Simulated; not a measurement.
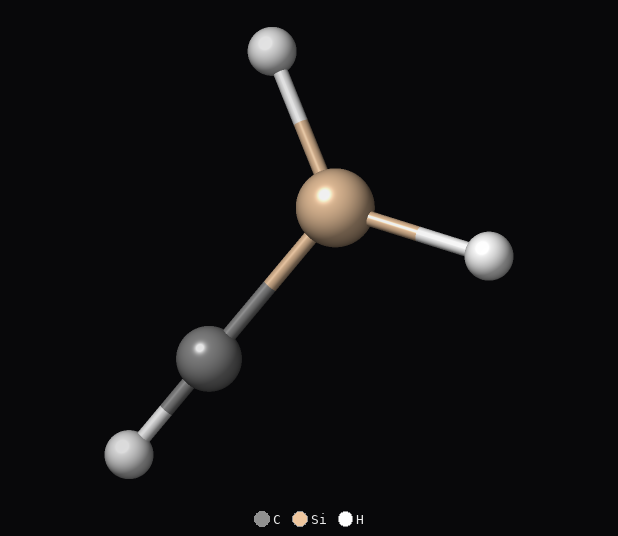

The species has charge +1 and is a spin singlet. Computed geometry: PBE0-D4/def2-TZVP optimisation. No frequency run is at hand to confirm it as a minimum. Method: RKS PBE0-D4/def2-TZVPP.

> Estimate the LUMO energy (Kohn–Sham orbital).

−11.07 eV.

> What is the HOMO energy (Kohn–Sham orbital)?

−14.14 eV.

Run time: the PBE0-D4/def2-TZVPP run behind this (5 atoms in its input) needed 0.75 s of wall time on 2 threads of Arm Neoverse V2. The host was shared, so the time is rough. The program was a development build.
